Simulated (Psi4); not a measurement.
**Energy and gradient calculation of CH$_{5}$BN**

System: CH$_{5}$BN, multiplicity 4, SMILES B[N]C.
Method: r2SCAN/def2-SVPD, UKS (Psi4 1.11).

The geometry is that of the parent species in another charge or spin state. The geometry comes from this level: PBE0-D4/def2-TZVP.

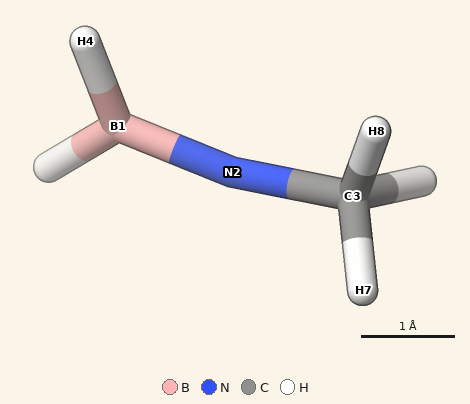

*The structure (stick view, seen at a tilt; atoms are numbered from 1 in the order of the input).*

Bond lengths as drawn: B–H 1.20 to 1.21 Å, B–N 1.33 Å, C–H 1.10 Å and C–N 1.39 Å.

Summary:

```json
{"quantity": "outcome", "value": "converged"}
{"quantity": "total energy", "value": "−120.319308 hartree"}
{"quantity": "basis functions", "value": "100"}
{"quantity": "largest force", "value": "8.681 eV/Å"}
{"quantity": "⟨S²⟩", "value": "3.767"}
{"quantity": "dipole moment", "value": "5.00 D"}
{"quantity": "hardware", "value": "1 thread of Intel Xeon (Sapphire Rapids), 32 GiB of memory available, shared host"}
{"quantity": "wall time", "value": "98 s"}
{"quantity": "peak memory", "value": "1.2 GiB"}
```

Input (run.py):
```python
import psi4

psi4.set_memory(2200000000)
psi4.set_num_threads(1)
psi4.set_output_file('ch5bn.out', False)

with open('ch5bn.xyz') as f:
    atoms = ''.join(f.readlines()[2:])
geom = psi4.geometry('0 4\n' + atoms + 'symmetry c1\nno_reorient\nno_com')

options = {'basis': 'def2-SVPD', 'reference': 'uks', 'puream': True, 'e_convergence': 1e-09, 'd_convergence': 1e-08, 'scf_type': 'pk', 'dft_radial_points': 99, 'dft_spherical_points': 590, 'maxiter': 100}
psi4.set_options(options)

E, wfn = psi4.gradient('r2scan', return_wfn=True)
psi4.oeprop(wfn, 'LOWDIN_CHARGES', 'MULLIKEN_CHARGES', 'DIPOLE', title='R2SCAN')
print('gradient / Eh bohr^-1')
print(E.np.round(6))
print(f'energy = {wfn.energy():.10f} Eh')
```

File ch5bn.xyz:
```
8
CH5BN
B     -0.373900     1.096100    -0.965000
N      0.058500     0.275600    -0.008700
C      0.339600    -0.835900     0.776800
H     -1.007800     0.632300    -1.885400
H     -0.143000     2.276400    -0.921600
H     -0.096400    -0.755000     1.778600
H      1.416200    -1.018200     0.865300
H     -0.101000    -1.728600     0.304400
```

Command:
```bash
python run.py
```

The program's output:
```
Psi4 1.11 release

gradient() will perform analytic gradient computation.

   => Loading Basis Set <=

    Name: DEF2-SVPD
    Role: ORBITAL
    Keyword: BASIS

         ---------------------------------------------------------
                                   SCF
                              UKS Reference
                        1 Threads,   2098 MiB Core
         ---------------------------------------------------------

  ==> Geometry <==

    Molecular point group: c1
    Full point group: C1

    Geometry (in Angstrom), charge = 0, multiplicity = 4:

       Center              X                  Y                   Z               Mass
    ------------   -----------------  -----------------  -----------------  -----------------
         B           -0.373900000000     1.096100000000    -0.965000000000    11.009305360000
         N            0.058500000000     0.275600000000    -0.008700000000    14.003074004430
         C            0.339600000000    -0.835900000000     0.776800000000    12.000000000000
         H           -1.007800000000     0.632300000000    -1.885400000000     1.007825032230
         H           -0.143000000000     2.276400000000    -0.921600000000     1.007825032230
         H           -0.096400000000    -0.755000000000     1.778600000000     1.007825032230
         H            1.416200000000    -1.018200000000     0.865300000000     1.007825032230
         H           -0.101000000000    -1.728600000000     0.304400000000     1.007825032230

  Running in c1 symmetry.

  Rotational constants: A =      2.84182  B =      0.27799  C =      0.26614 [cm^-1]
  Rotational constants: A =  85195.59574  B =   8334.02947  C =   7978.71716 [MHz]
  Nuclear repulsion =   63.858645311702894

  Charge       = 0
  Multiplicity = 4
  Electrons    = 23
  Nalpha       = 13
  Nbeta        = 10

  ==> Algorithm <==

  SCF Algorithm Type is PK.
  DIIS enabled.
  MOM disabled.
  Fractional occupation disabled.
  Guess Type is SAD.
  Energy threshold   = 1.00e-09
  Density threshold  = 1.00e-08
  Integral threshold = 1.00e-12

  ==> Primary Basis <==

  Basis Set: DEF2-SVPD
    Blend: DEF2-SVPD
    Number of shells: 44
    Number of basis functions: 100
    Number of Cartesian functions: 106
    Spherical Harmonics?: true
    Max angular momentum: 2

  ==> DFT Potential <==

   => LibXC <=

    Version 7.1.2

   => Composite Functional: R2SCAN <=

    r2SCAN Meta-GGA XC Functional  (0.1021/acs.jpclett.0c02405)

    Deriv               =              1
    GGA                 =           TRUE
    Meta                =           TRUE

    Exchange Hybrid     =          FALSE
    MP2 Hybrid          =          FALSE

   => Exchange Functionals <=

    1.0000   XC_MGGA_X_R2SCAN

   => Correlation Functionals <=

    1.0000   XC_MGGA_C_R2SCAN

   => LibXC Density Thresholds  <==

    XC_MGGA_C_R2SCAN:  1.00E-15
    XC_MGGA_X_R2SCAN:  1.00E-11

   => Molecular Quadrature <=

    Radial Scheme          =       TREUTLER
    Pruning Scheme         =           NONE
    Nuclear Scheme         =       TREUTLER

    Blocking Scheme        =         OCTREE
    BS radius alpha        =              1
    Pruning alpha          =              1
    Radial Points          =             99
    Spherical Points       =            590
    Total Points           =         447751
    Total Blocks           =           3222
    Max Points             =            256
    Max Functions          =            100
    Weights Tolerance      =       1.00E-15

  ==> Integral Setup <==

  Using in-core PK algorithm.
   Calculation information:
      Number of atoms:                   8
      Number of AO shells:              44
      Number of primitives:             72
      Number of atomic orbitals:       106
      Number of basis functions:       100

      Integral cutoff                 1.00e-12
      Number of threads:                 1

  Performing in-core PK
  Using 25507550 doubles for integral storage.
  We computed 486780 shell quartets total.
  Whereas there are 490545 unique shell quartets.

  ==> DiskJK: Disk-Based J/K Matrices <==

    J tasked:                  Yes
    K tasked:                   No
    wK tasked:                  No
    Memory [MiB]:              762
    Schwarz Cutoff:          1E-12

  Cached 25.0% of DFT collocation blocks in 0.733 [GiB].

  Minimum eigenvalue in the overlap matrix is 1.0197488323E-04.
  Reciprocal condition number of the overlap matrix is 1.1668375813E-05.
    Using symmetric orthogonalization.

  ==> Pre-Iterations <==

  SCF Guess: Superposition of Atomic Densities via on-the-fly atomic UHF (no occupation information).

   -------------------------
    Irrep   Nso     Nmo
   -------------------------
     A        100     100
   -------------------------
    Total     100     100
   -------------------------

  ==> Iterations <==

                        Total Energy        Delta E     RMS |[F,P]|

   @UKS iter SAD:  -119.90665816149578   -1.19907e+02   0.00000e+00
   @UKS iter   1:  -120.10003472484229   -1.93377e-01   5.74227e-03 DIIS/ADIIS
   @UKS iter   2:  -119.84894165377338    2.51093e-01   7.52944e-03 DIIS/ADIIS
   @UKS iter   3:  -120.26913417734394   -4.20193e-01   2.84646e-03 DIIS/ADIIS
   @UKS iter   4:  -120.31596668983245   -4.68325e-02   6.34079e-04 DIIS/ADIIS
   @UKS iter   5:  -120.31879863830315   -2.83195e-03   2.67396e-04 DIIS/ADIIS
   @UKS iter   6:  -120.31915206761316   -3.53429e-04   1.50195e-04 DIIS/ADIIS
   @UKS iter   7:  -120.31929692007074   -1.44852e-04   4.06056e-05 DIIS
   @UKS iter   8:  -120.31930754986871   -1.06298e-05   6.57707e-06 DIIS
   @UKS iter   9:  -120.31930797559339   -4.25725e-07   2.84038e-06 DIIS
   @UKS iter  10:  -120.31930804402970   -6.84363e-08   5.26998e-07 DIIS
   @UKS iter  11:  -120.31930804650638   -2.47668e-09   2.54060e-07 DIIS
   @UKS iter  12:  -120.31930804709346   -5.87079e-10   7.12275e-08 DIIS
   @UKS iter  13:  -120.31930804714771   -5.42570e-11   1.01314e-08 DIIS
   @UKS iter  14:  -120.31930804714845   -7.38964e-13   5.80345e-09 DIIS
  Energy and wave function converged.

  ==> Post-Iterations <==

   Electrons on quadrature grid:
      Nalpha   =   13.0000000390 ; deviation = 3.900e-08
      Nbeta    =   10.0000003111 ; deviation = 3.111e-07
      Ntotal   =   23.0000003501 ; deviation = 3.501e-07

   @Spin Contamination Metric:   1.700370020E-02
   @S^2 Expected:                3.750000000E+00
   @S^2 Observed:                3.767003700E+00
   @S   Expected:                1.500000000E+00
   @S   Observed:                1.500000000E+00

    Orbital Energies [Eh]
    ---------------------

    Alpha Occupied:

       1A    -14.273705     2A    -10.140474     3A     -6.594608
       4A     -0.929085     5A     -0.701361     6A     -0.534191
       7A     -0.490697     8A     -0.479829     9A     -0.383761
      10A     -0.357793    11A     -0.351970    12A     -0.246401
      13A     -0.065951

    Alpha Virtual:

      14A      0.008230    15A      0.058584    16A      0.080858
      17A      0.085905    18A      0.086268    19A      0.115981
      20A      0.124814    21A      0.137688    22A      0.141537
      23A      0.160451    24A      0.173858    25A      0.195194
      26A      0.199868    27A      0.218175    28A      0.235878
      29A      0.255539    30A      0.276916    31A      0.298641
      32A      0.322018    33A      0.336654    34A      0.347369
      35A      0.349828    36A      0.353191    37A      0.358165
      38A      0.365748    39A      0.381748    40A      0.391278
      41A      0.401950    42A      0.419285    43A      0.420141
      44A      0.441860    45A      0.468305    46A      0.500057
      47A      0.503102    48A      0.504700    49A      0.512261
      50A      0.536659    51A      0.564292    52A      0.598996
      53A      0.608898    54A      0.664502    55A      0.705622
      56A      0.742932    57A      0.839259    58A      0.845327
      59A      0.901103    60A      0.905630    61A      0.945797
      62A      0.946299    63A      0.992429    64A      1.017483
      65A      1.057426    66A      1.208410    67A      1.223411
      68A      1.269258    69A      1.286754    70A      1.355497
      71A      1.390632    72A      1.480855    73A      1.510336
      74A      1.572694    75A      1.617617    76A      1.630756
      77A      1.666858    78A      1.815292    79A      1.841600
      80A      1.874598    81A      1.908141    82A      1.908636
      83A      1.956450    84A      2.018233    85A      2.045296
      86A      2.102969    87A      2.265062    88A      2.293632
      89A      2.295706    90A      2.348711    91A      2.384180
      92A      2.434192    93A      2.646832    94A      2.733412
      95A      2.768502    96A      2.802767    97A      2.979873
      98A      3.056300    99A      3.164089   100A      3.380133

    Beta Occupied:

       1A    -14.233526     2A    -10.142279     3A     -6.584846
       4A     -0.857380     5A     -0.666538     6A     -0.506799
       7A     -0.452351     8A     -0.452067     9A     -0.338992
      10A     -0.310199

    Beta Virtual:

      11A     -0.204993    12A     -0.159162    13A      0.024931
      14A      0.056106    15A      0.080276    16A      0.097800
      17A      0.117623    18A      0.119453    19A      0.140946
      20A      0.147019    21A      0.164975    22A      0.174405
      23A      0.193149    24A      0.211737    25A      0.230115
      26A      0.232733    27A      0.253730    28A      0.276153
      29A      0.303740    30A      0.308978    31A      0.325266
      32A      0.346040    33A      0.374554    34A      0.376229
      35A      0.382201    36A      0.383786    37A      0.388061
      38A      0.411316    39A      0.420179    40A      0.429215
      41A      0.429525    42A      0.448357    43A      0.454397
      44A      0.461404    45A      0.506060    46A      0.528969
      47A      0.543935    48A      0.545444    49A      0.548407
      50A      0.570251    51A      0.603161    52A      0.635166
      53A      0.651902    54A      0.707803    55A      0.742446
      56A      0.773461    57A      0.870760    58A      0.878887
      59A      0.937564    60A      0.941170    61A      0.961826
      62A      0.988053    63A      1.028067    64A      1.062442
      65A      1.110733    66A      1.251776    67A      1.284012
      68A      1.341820    69A      1.366121    70A      1.409741
      71A      1.426860    72A      1.527522    73A      1.550359
      74A      1.616729    75A      1.649768    76A      1.675554
      77A      1.708185    78A      1.855584    79A      1.877991
      80A      1.910856    81A      1.940551    82A      1.950433
      83A      2.000311    84A      2.054226    85A      2.091906
      86A      2.146517    87A      2.306185    88A      2.369557
      89A      2.394508    90A      2.399571    91A      2.468504
      92A      2.498942    93A      2.688598    94A      2.775497
      95A      2.807767    96A      2.869586    97A      3.018334
      98A      3.091392    99A      3.207773   100A      3.439146

    Final Occupation by Irrep:
              A
    DOCC [    10 ]
    SOCC [     3 ]
    NA   [    13 ]
    NB   [    10 ]

  @UKS Final Energy:  -120.31930804714845

   => Energetics <=

    Nuclear Repulsion Energy =             63.8586453117028938
    One-Electron Energy =                -286.4167864380601713
    Two-Electron Energy =                 120.3514762178788118
    DFT Exchange-Correlation Energy =     -18.1126431386699913
    Empirical Dispersion Energy =           0.0000000000000000
    VV10 Nonlocal Energy =                  0.0000000000000000
    Total Energy =                       -120.3193080471484535

  UHF NO Occupations:
  HONO-2 :   11  A 1.0000000
  HONO-1 :   12  A 1.0000000
  HONO-0 :   13  A 1.0000000
  LUNO+0 :   14  A 0.0033209
  LUNO+1 :   15  A 0.0018692
  LUNO+2 :   16  A 0.0014076
  LUNO+3 :   17  A 0.0009563

Computation Completed

Properties will be evaluated at   0.000000,   0.000000,   0.000000 [a0]

Properties computed using the SCF density matrix

 Multipole Moments:

 ------------------------------------------------------------------------------------
     Multipole            Electronic (a.u.)      Nuclear  (a.u.)        Total (a.u.)
 ------------------------------------------------------------------------------------

 L = 1.  Multiply by 2.5417464519 to convert [e a0] to [Debye]
 Dipole X            :         -0.6966204            1.2200072            0.5233868
 Dipole Y            :         -4.8081037            3.4037747           -1.4043290
 Dipole Z            :          1.4346392           -0.1583590            1.2762801
 Magnitude           :                                                    1.9684930

 ------------------------------------------------------------------------------------

	total time  =         87 seconds =       1.45 minutes

         ------------------------------------------------------------
                                   SCF GRAD
         ------------------------------------------------------------

  ==> Geometry <==

    Molecular point group: c1
    Full point group: C1

    Geometry (in Angstrom), charge = 0, multiplicity = 4:

       Center              X                  Y                   Z               Mass
    ------------   -----------------  -----------------  -----------------  -----------------
         B           -0.373900000000     1.096100000000    -0.965000000000    11.009305360000
         N            0.058500000000     0.275600000000    -0.008700000000    14.003074004430
         C            0.339600000000    -0.835900000000     0.776800000000    12.000000000000
         H           -1.007800000000     0.632300000000    -1.885400000000     1.007825032230
         H           -0.143000000000     2.276400000000    -0.921600000000     1.007825032230
         H           -0.096400000000    -0.755000000000     1.778600000000     1.007825032230
         H            1.416200000000    -1.018200000000     0.865300000000     1.007825032230
         H           -0.101000000000    -1.728600000000     0.304400000000     1.007825032230

  Nuclear repulsion =   63.858645311702894

  ==> Basis Set <==

  Basis Set: DEF2-SVPD
    Blend: DEF2-SVPD
    Number of shells: 44
    Number of basis functions: 100
    Number of Cartesian functions: 106
    Spherical Harmonics?: true
    Max angular momentum: 2

  ==> DirectJKGrad: Integral-Direct SCF Gradients <==

    Gradient:                    1
    J tasked:                  Yes
    K tasked:                   No
    wK tasked:                  No
    Integrals threads:           1
    Schwarz Cutoff:          1E-12

  ==> DFT Potential <==

   => LibXC <=

    Version 7.1.2

   => Composite Functional: R2SCAN <=

    r2SCAN Meta-GGA XC Functional  (0.1021/acs.jpclett.0c02405)

    Deriv               =              1
    GGA                 =           TRUE
    Meta                =           TRUE

    Exchange Hybrid     =          FALSE
    MP2 Hybrid          =          FALSE

   => Exchange Functionals <=

    1.0000   XC_MGGA_X_R2SCAN

   => Correlation Functionals <=

    1.0000   XC_MGGA_C_R2SCAN

   => LibXC Density Thresholds  <==

    XC_MGGA_C_R2SCAN:  1.00E-15
    XC_MGGA_X_R2SCAN:  1.00E-11

   => Molecular Quadrature <=

    Radial Scheme          =       TREUTLER
    Pruning Scheme         =           NONE
    Nuclear Scheme         =       TREUTLER

    Blocking Scheme        =         OCTREE
    BS radius alpha        =              1
    Pruning alpha          =              1
    Radial Points          =             99
    Spherical Points       =            590
    Total Points           =         447751
    Total Blocks           =           3222
    Max Points             =            256
    Max Functions          =            100
    Weights Tolerance      =       1.00E-15

  -Total Gradient:
     Atom            X                  Y                   Z
    ------   -----------------  -----------------  -----------------
       1        0.044062159965    -0.087036114159     0.098528357111
       2       -0.053915874572     0.105497013772    -0.120270631796
       3        0.013960987823    -0.009876172004     0.025841695910
       4        0.003761507569    -0.000320044196     0.006346590955
       5        0.000662120104    -0.006428155644     0.002966754190
       6        0.001253672935    -0.004156163079    -0.010687216035
       7       -0.010920572596    -0.002030896295    -0.003372614676
       8        0.001220671550     0.004301909128     0.000805055700

	total time  =          9 seconds =       0.15 minutes

Properties will be evaluated at   0.000000,   0.000000,   0.000000 [a0]

Properties computed using the R2SCAN density matrix

 Multipole Moments:

 ------------------------------------------------------------------------------------
     Multipole            Electronic (a.u.)      Nuclear  (a.u.)        Total (a.u.)
 ------------------------------------------------------------------------------------

 L = 1.  Multiply by 2.5417464519 to convert [e a0] to [Debye]
 Dipole X            :         -0.6966204            1.2200072            0.5233868
 Dipole Y            :         -4.8081037            3.4037747           -1.4043290
 Dipole Z            :          1.4346392           -0.1583590            1.2762801
 Magnitude           :                                                    1.9684930

 ------------------------------------------------------------------------------------
  Mulliken Charges: (a.u.)
   Center  Symbol    Alpha    Beta     Spin     Total
       1     B     3.74592  2.41865  1.32727 -1.16457
       2     N     4.24646  2.84094  1.40552 -0.08740
       3     C     2.58371  2.78972 -0.20602  0.62657
       4     H     0.39301  0.31006  0.08296  0.29693
       5     H     0.36266  0.31451  0.04815  0.32283
       6     H     0.56303  0.43588  0.12715  0.00109
       7     H     0.56333  0.43579  0.12753  0.00088
       8     H     0.54189  0.45445  0.08744  0.00366

   Total alpha = 13.00000, Total beta = 10.00000, Total charge = -0.00000

  Lowdin Charges: (a.u.)
   Center  Symbol    Alpha    Beta     Spin     Total
       1     B     2.97900  2.16694  0.81207 -0.14594
       2     N     4.21808  2.73452  1.48356  0.04740
       3     C     2.94976  2.85656  0.09320  0.19368
       4     H     0.65035  0.42212  0.22822 -0.07247
       5     H     0.64100  0.44048  0.20052 -0.08149
       6     H     0.52392  0.45806  0.06586  0.01802
       7     H     0.52408  0.45799  0.06609  0.01792
       8     H     0.51381  0.46332  0.05049  0.02287

  Total alpha = 13.00000, Total beta = 10.00000, Total charge = -0.00000
```

Standard output:
```
gradient / Eh bohr^-1
[[ 0.044062 -0.087036  0.098528]
 [-0.053916  0.105497 -0.120271]
 [ 0.013961 -0.009876  0.025842]
 [ 0.003762 -0.00032   0.006347]
 [ 0.000662 -0.006428  0.002967]
 [ 0.001254 -0.004156 -0.010687]
 [-0.010921 -0.002031 -0.003373]
 [ 0.001221  0.004302  0.000805]]
energy = -120.3193080471 Eh
```

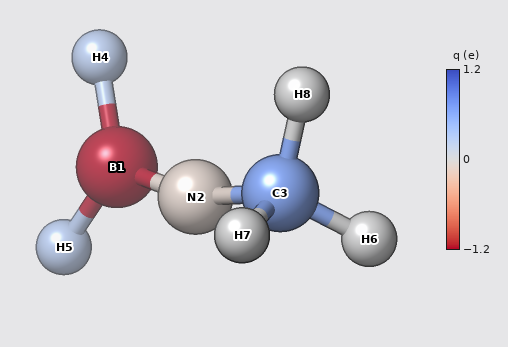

*Mulliken charges, as the colour of each atom (ball-and-stick view, seen at a tilt; atoms are numbered from 1 in the order of the input; Mulliken charges depend strongly on the basis).*

By element: B −1.16, N −0.09, C +0.63 and H 0.00 to +0.32 e.
